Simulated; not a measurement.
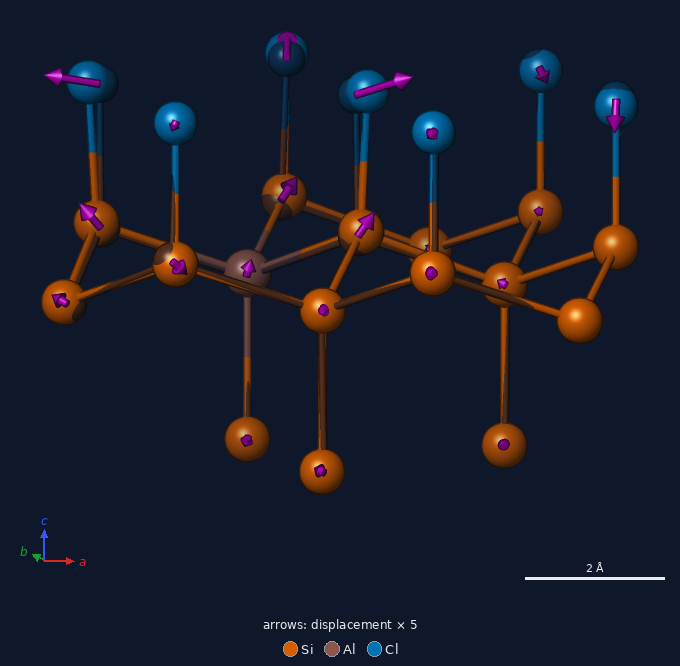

This is a relaxation of a slab of composition Si107AlCl18. The starting structure is drawn faded, the final one solid; purple arrows show the displacements, magnified 5 times.

The picture is a ball-and-stick view of the atoms within 5.8 Å of the atom that moves most (axes of the cell of the calculation, outlined in the plane, without the vacuum (origin shifted)), seen slightly off an axis.

All numbers below come from an electronic-structure code, DFT, PBEsol, PAW, plane waves. Set-up: plane-wave cutoff 420 eV; k-point mesh 2 × 2 × 1; collinear spin; atoms relaxed in a fixed cell; force threshold 0.03 eV/Å; at most 80 steps.

Which element moves most?

Chlorine: up to 0.21 Å, against 0.11 Å for silicon.

What did the optimiser do to the structure, and how much energy did it gain?

The energy falls by 1.326 eV per cell of the calculation in 3 geometry steps. The largest force component goes from 1.4 to 0.017 eV/Å. The atom that moves furthest relative to the layer's centre is a Cl atom (0.21 Å at 71° to the normal (+c side)). Largest moves by element: Cl 0.21 Å, Si 0.11 Å, Al 0.06 Å. The cell doesn't change. Among the contacts that change: Cl–Si 2.157 → 2.062 Å, Al–Si 2.336 → 2.423 Å, Al–Si 2.356 → 2.422 Å, Cl–Si 2.121 → 2.064 Å. Among the angles between lasting bonds that change: Al–Si–Cl 108.8° → 113.4°, Si–Si–Si 109.1° → 111.8°, Si–Si–Al 109.6° → 107.2°. The program noted that the starting moments weren't kept. Cost: 21 s on 1 × NVIDIA H100 80GB HBM3 with 11 threads of AMD EPYC 7R13 Processor, peak memory 3.9 GiB.
